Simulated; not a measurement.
**Wannier-function calculation of MoTe$_{2}$**

System: MoTe$_{2}$ (slab, 6 atoms in the cell).
Method: DFT, PBE, plane waves, PAW.

The run did not end well. The geometry comes from this level: r2scan-rvv10. It belongs to a series of runs on one base structure; here: one more shell. Figures and captions count atoms from 1; the log counts them from 0 in places.

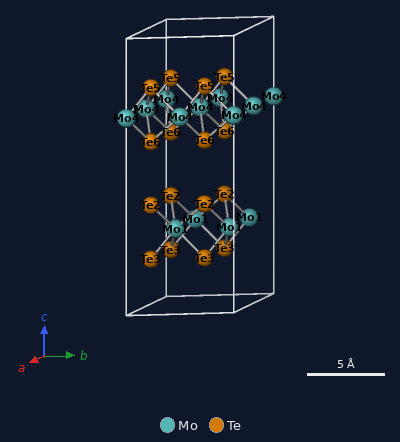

Figure 1. The input geometry (ball-and-stick view of the 2 × 2 repeat of the cell, with the vacuum cut short, seen slightly off an axis; atoms are numbered from 1 in the order of the input). Near neighbours in the crystal (not all of them lie inside the picture): Mo has 6 Te at 2.72 Å; Te has 3 Mo at 2.72 Å.

The input:
```yaml
crystal:
  lattice:
    - [3.538197206, 0.0, 0.0]
    - [-1.769098603, 3.064168664, 0.0]
    - [0.0, 0.0, 45.5343651168]
  atoms:
    - { symbol: Mo, position: [0.3333333333, 0.6666666667, 0.2216932716] }
    - { symbol: Te, position: [0.6666666667, 0.3333333333, 0.2611385503] }
    - { symbol: Te, position: [0.6666666667, 0.3333333333, 0.1822904957] }
    - { symbol: Mo, position: [0.0, 0.0, 0.3932269085] }
    - { symbol: Te, position: [0.6666666667, 0.3333333333, 0.4326296844] }
    - { symbol: Te, position: [0.6666666667, 0.3333333333, 0.3537816298] }
  periodic: [true, true, false]
kpoints:
  mp_grid: { grid: [6, 6, 1] }
  band_path:
    path:
      - [0, 0, 0]
      - [0.5, 0, 0]
      - [0.3333333333333, 0.3333333333333, 0]
      - [0, 0, 0]
    npoints: 10
hamiltonian:
  xc: pbe
scf:
  occupations: { method: fixed }
  n_extra_bands: 24
output:
  forces: false
  stress: false
  eigenvalues: true
  wannier:
    kmesh: [6, 6, 1]
    projections:
      - { species: Mo, l: s, shell: 5 }
      - { species: Mo, l: p, shell: 5 }
      - { species: Te, l: s, shell: 5 }
      - { species: Te, l: p, shell: 5 }
    minimise: true
    write_hr: true
    conv_tol: 1.0e-08
    max_iter: 1000
    disentanglement: { window: [-30.89, 12.21], frozen_window: [-12.89, -2.29] }
  write_density: true
  write_potential: true
  elf: true
  volumetric_format: npy
```

Hardware: 4 threads of Arm Neoverse V1, 24 GiB of memory available, shared host.

Launch command:
```bash
dft run input.yaml --threads 4 --pin off --max-ram 5529MiB --backend cpu --events-out ev --progress --plain --runs-dir out
```

The program's output:
```
Warning: crystal.periodic: the lattice vector that does not repeat stood 0.000° off the slab's normal, 45.534 Å along it as the deck builds it. The run solves the slab on a vector along the normal, 46.598 Å long, with every atom where it was (on the deck's vector they left 34.14 Å outside them, and the widest stretch free of ions among them is 4.22 Å). A fractional position that the run reports is one of the run's cell, which starts as this one, and not of the deck's: it goes into a deck with that cell's vectors. The slab on that cell runs as it stands in a deck that lists each atom with its symbol and moment, types crystal.periodic and leaves out crystal.checkpoint, crystal.saddle_side, crystal.structure_sha256, crystal.space_group, crystal.setting, crystal.reduce_to_primitive, crystal.supercell, crystal.defects and each atom's wyckoff. Where those keys changed the vectors of the plane, lay the indices of each lattice_plane and lattice_line anew on these rows. Along the normal they count this vector already. An outside_sphere can name other atoms there (type this run's as sites). In the order of the run's atom list the slab is: crystal.lattice: [[3.538197206, 0.0, 0.0], [-1.769098603, 3.064168664, 0.0], [0.0, -0.0, 46.59807204261858]]; position: [0.33333333330000003, 0.6666666667000001, 0.21663261870018424]; position: [0.6666666666999999, 0.3333333333, 0.2551774692428635]; position: [0.6666666666999999, 0.3333333333, 0.17812930073447333]; position: [0.0, 0.0, 0.38425061039034597]; position: [0.6666666666999999, 0.3333333333, 0.42275392835605685]; position: [0.6666666666999999, 0.3333333333, 0.3457057598476667];
crystal.periodic: the lattice vector that does not repeat stood 0.000° off the slab's normal, 45.534 Å along it as the deck builds it. The run solves the slab on a vector along the normal, 46.598 Å long, with every atom where it was (on the deck's vector they left 34.14 Å outside them, and the widest stretch free of ions among them is 4.22 Å). A fractional position that the run reports is one of the run's cell, which starts as this one, and not of the deck's: it goes into a deck with that cell's vectors. The slab on that cell runs as it stands in a deck that lists each atom with its symbol and moment, types crystal.periodic and leaves out crystal.checkpoint, crystal.saddle_side, crystal.structure_sha256, crystal.space_group, crystal.setting, crystal.reduce_to_primitive, crystal.supercell, crystal.defects and each atom's wyckoff. Where those keys changed the vectors of the plane, lay the indices of each lattice_plane and lattice_line anew on these rows. Along the normal they count this vector already. An outside_sphere can name other atoms there (type this run's as sites). In the order of the run's atom list the slab is: crystal.lattice: [[3.538197206, 0.0, 0.0], [-1.769098603, 3.064168664, 0.0], [0.0, -0.0, 46.59807204261858]]; position: [0.33333333330000003, 0.6666666667000001, 0.21663261870018424]; position: [0.6666666666999999, 0.3333333333, 0.2551774692428635]; position: [0.6666666666999999, 0.3333333333, 0.17812930073447333]; position: [0.0, 0.0, 0.38425061039034597]; position: [0.6666666666999999, 0.3333333333, 0.42275392835605685]; position: [0.6666666666999999, 0.3333333333, 0.3457057598476667];
Mo: the file doesn't list 5p, so it is added from the neutral free atom; the dataset's partial waves leave at most 1.8e-3 of an orbital's norm unspanned inside its sphere
scf.n_extra_bands = 24 over 46 filled bands (N_el = 92.0): the run solves 70 bands
Engine: dft, aarch64-unknown-linux-gnu
Pseudopotentials: kind: paw
Pseudopotential: Mo, paw, valence charge 14, recommended cutoff 420 eV (normal), Mo.paw
Pseudopotential: Te, paw, valence charge 16, recommended cutoff 420 eV (normal), Te.paw
Functional definition: PBE
  parameter kappa = 0.804
  parameter beta = 0.06672455060314922
  exchange = pbe_x(kappa = kappa, mu = beta*pi^2/3)
  correlation = pbe_c(beta = beta)
Crystal: 6 atoms, lattice volume = 505.199 Å³
Basis set: ecut = 420 eV, 9773 PW (Γ)
Bands: 70, of which v1, the nominal top of the filled ones, is band 46 counted from 1 (45 counted from 0)
Symmetry: 12 space group operations
Space group: P-3m1 (ITA 164), of the structure as read, at distance tolerance 8.0e-5 Å
k-points: 7 of 36
Non-local potential: Mo, projectors of the file, l = 0: 3, l = 1: 2, l = 2: 2, l = 3: 1
Non-local potential: Te, projectors of the file, l = 0: 2, l = 1: 2, l = 2: 2, l = 3: 2
PAW form: soft (Blöchl's): semilocal exchange-correlation on the pseudo side does not see the compensation charge
PAW one-centre angular grid: Mo, 590 points (default); XC on 64 Gauss nodes
PAW one-centre angular grid: Te, 590 points (default); XC on 64 Gauss nodes
Initial density: superposition of atomic densities (neutral atoms: chi_scale 0, normalization atom), corrected by the library's trained network
Initial wavefunctions: pseudopotential atomic-orbital guess
Functional: x = pbe(κ = 0.804, μ = 0.2195149727645171), c = pbe(β = 0.06672455060314922)
SCF iter   1: F=—  HF=-37833.414705 eV  |F-HF|=—  |Δ(HF+E_count)|=         —  Δρ=2.63e-3  dr2=6.83e-2  ethr=1.77e-3  ⟨swp⟩=7.1  Hψ=2006  notcnv=0  defer=152
preconditioner: auto → Resta (q_TF=auto, 2.054 Å⁻¹)  ε∞=1.9  [insulator: Δε(μ)=1.105 eV  Ē_g=10.464 eV  n_scr=36 (ndim 8)  ℏωp=9.9 eV  f_vac=0.675  ε∞_Penn≈1.9  vacuum switching on, ρ_ref=7.9e-3 e/Å³]
SCF iter   2: F=—  HF=-37833.447734 eV  |F-HF|=—  |Δ(HF+E_count)|=   3.30e-2  Δρ=2.28e-3  dr2=3.32e-1  ethr=7.42e-5  ⟨swp⟩=4.1  Hψ=980  notcnv=0  defer=154
SCF iter   3: F=—  HF=-37833.423833 eV  |F-HF|=—  |Δ(HF+E_count)|=   2.39e-2  Δρ=1.19e-3  dr2=1.15e-2  ethr=7.42e-5  ⟨swp⟩=3.9  Hψ=579  notcnv=0  defer=154
SCF iter   4: F=—  HF=-37833.426893 eV  |F-HF|=—  |Δ(HF+E_count)|=   3.06e-3  Δρ=5.23e-4  dr2=3.48e-3  ethr=1.26e-5  ⟨swp⟩=3.1  Hψ=618  notcnv=0  defer=154
SCF iter   5: F=—  HF=-37833.426678 eV  |F-HF|=—  |Δ(HF+E_count)|=   2.15e-4  Δρ=1.73e-4  dr2=4.99e-4  ethr=3.79e-6  ⟨swp⟩=3.0  Hψ=552  notcnv=0  defer=154
SCF iter   6: F=—  HF=-37833.426638 eV  |F-HF|=—  |Δ(HF+E_count)|=   3.97e-5  Δρ=6.82e-5  dr2=2.54e-5  ethr=5.43e-7  ⟨swp⟩=3.1  Hψ=544  notcnv=0  defer=154
SCF iter   7: F=—  HF=-37833.426751 eV  |F-HF|=—  |Δ(HF+E_count)|=   1.13e-4  Δρ=1.88e-5  dr2=3.74e-6  ethr=2.76e-8  ⟨swp⟩=4.0  Hψ=1101  notcnv=0  defer=154
SCF iter   8: F=—  HF=-37833.426753 eV  |F-HF|=—  |Δ(HF+E_count)|=   1.51e-6  Δρ=4.89e-6  dr2=1.14e-7  ethr=4.06e-9  ⟨swp⟩=2.6  Hψ=503  notcnv=0  defer=154
SCF iter   9: F=-37833.426753 eV  HF=-37833.426753 eV  |F-HF|=2.34e-9  |Δ(HF+E_count)|=   1.94e-7  Δρ=1.19e-6  dr2=1.12e-8  ethr=1.09e-10  ⟨swp⟩=29.3  Hψ=4621  notcnv=0
SCF 1 converged in 9 iterations: F = -37833.426753 eV  dr2 = 1.12e-8
  greatest PAW one-centre occupation: 0.998 electrons in one spin orbital (limit 2), on the Mo atom at site 3 (counted from 0), in its partial waves of l = 0
```

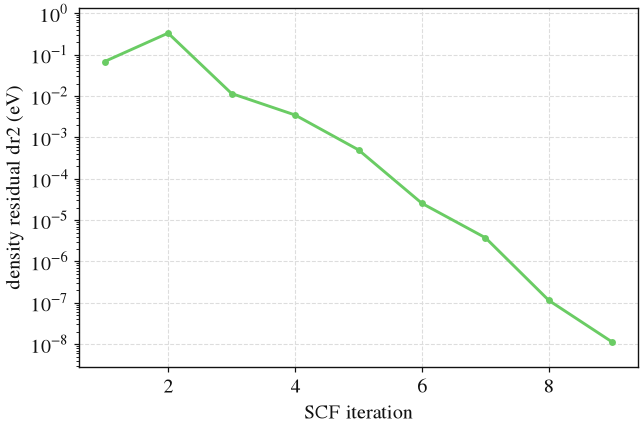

Figure 2. Convergence of the self-consistent field: density residual dr2 against the SCF iteration. The run ended after 9 iterations.

```
NSCF: frozen V_eff on 31 k-points
NSCF: frozen V_eff on 10 k-points
the Wannier pass solved 10 of the 36 points of its mesh, and has the states at the others by symmetry: states obtained by the crystal's operations at points that were solved too leave a residual of 2.46e-12 eV (read by the count's bands and the next), within 6.67e-6 eV
NSCF: frozen V_eff on 10 k-points
the Wannier pass solved 10 of the 36 points of its mesh, and has the states at the others by symmetry: states obtained by the crystal's operations at points that were solved too leave a residual of 2.43e-12 eV (read by the count's bands and the next), within 6.67e-6 eV
NSCF: frozen V_eff on 10 k-points
```

Outcome:

```json
{"quantity": "outcome", "value": "stopped at the time limit"}
{"quantity": "wall time", "value": "1.7 min (CPU time 6.9 min)"}
{"quantity": "peak memory", "value": "1.7 GiB"}
```

Diagnosis:

Settings chosen away from the usual ones: one more shell. The run was cut off by its time limit, so the output is incomplete.
